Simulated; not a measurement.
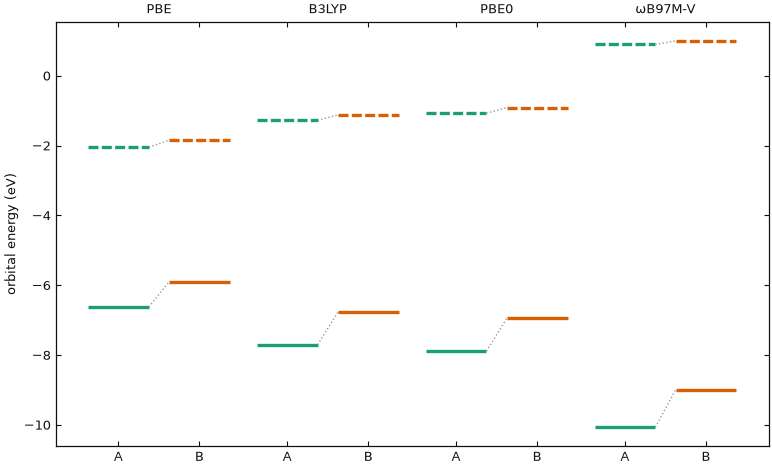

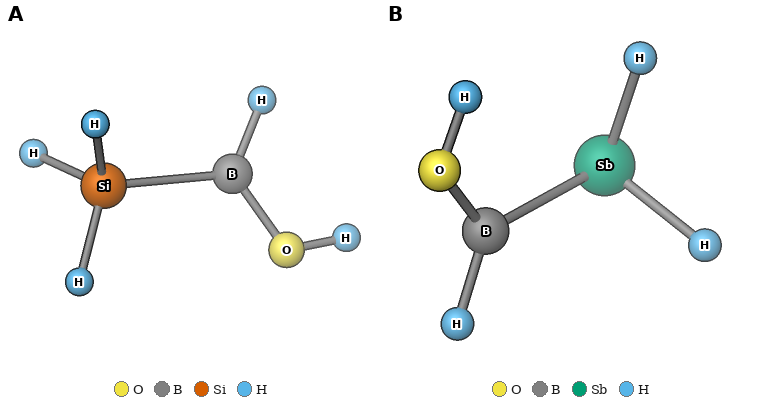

One change: A, BSiH₅O (SMILES OB[SiH3]), becomes B, BSbH₄O (SMILES O[BH][SbH2]). SiH₃ on B is replaced by SbH₂. HOMO (solid) and LUMO (dashed) computed in def2-TZVPP at PBE0-D4/def2-TZVP geometries, both minima by their frequencies, gas phase. Empty levels above zero depend strongly on the basis.

What does the change do to HOMO and LUMO?

PBE: the HOMO rises by 0.72 eV, the LUMO rises by 0.20 eV, and the separation goes from 4.58 to 4.06 eV. B3LYP: the HOMO rises by 0.94 eV, the LUMO rises by 0.16 eV, and the separation goes from 6.43 to 5.65 eV. PBE0: the HOMO rises by 0.94 eV, the LUMO rises by 0.16 eV, and the separation goes from 6.82 to 6.04 eV. ωB97M-V: the HOMO rises by 1.07 eV, the LUMO rises by 0.10 eV, and the separation goes from 10.96 to 10.00 eV.

Do the functionals agree on the effect?

They agree on the direction for both levels; the HOMO shift lies between 0.72 and 1.07 eV and the LUMO shift between 0.10 and 0.20 eV, while the separations themselves differ by up to 6.4 eV between functionals.

Note: core potentials past krypton; spin-orbit coupling is left out, and with Sb it can shift these values.
